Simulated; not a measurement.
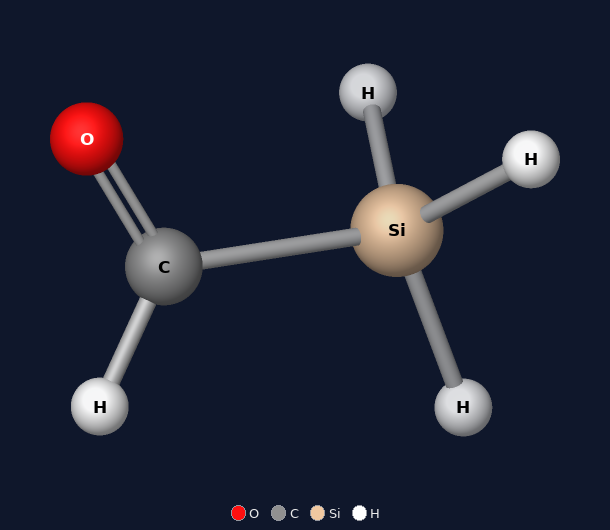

The computed geometry is a stationary point of PBE0-D4/def2-TZVP, a saddle point of order 1. Program: an electronic-structure code.

Compare HOMO–LUMO gap (eV) at these levels: B3LYP-D4/def2-TZVPP; B97M-V/def2-TZVPP; CAM-B3LYP-D4/def2-TZVPP; PBE-D4/def2-TZVPP; PBE0-D4/def2-QZVPP; PBE0-D4/def2-SVP; SPW92 (LDA)/def2-TZVPP; r2SCAN-D4/def2-TZVPP; r2SCANh-D4/def2-TZVPP; ωB97M-V/def2-SVP; ωB97M-V/def2-TZVPP; ωB97X-V/def2-TZVPP.

| level | HOMO–LUMO gap (eV) |
| --- | --- |
| B3LYP-D4/def2-TZVPP | 4.92 |
| B97M-V/def2-TZVPP | 3.45 |
| CAM-B3LYP-D4/def2-TZVPP | 8.02 |
| PBE-D4/def2-TZVPP | 2.78 |
| PBE0-D4/def2-QZVPP | 5.35 |
| PBE0-D4/def2-SVP | 5.48 |
| SPW92 (LDA)/def2-TZVPP | 2.65 |
| r2SCAN-D4/def2-TZVPP | 3.24 |
| r2SCANh-D4/def2-TZVPP | 4.22 |
| ωB97M-V/def2-SVP | 10.12 |
| ωB97M-V/def2-TZVPP | 9.94 |
| ωB97X-V/def2-TZVPP | 10.14 |

Timing: 12 timed runs behind this (inputs of 7 atoms) took 0.6 to 5 s of wall time each (median 2.3 s), on 2 threads of AMD EPYC 7B13. The hosts were shared, so the times are rough. The program was a development build.
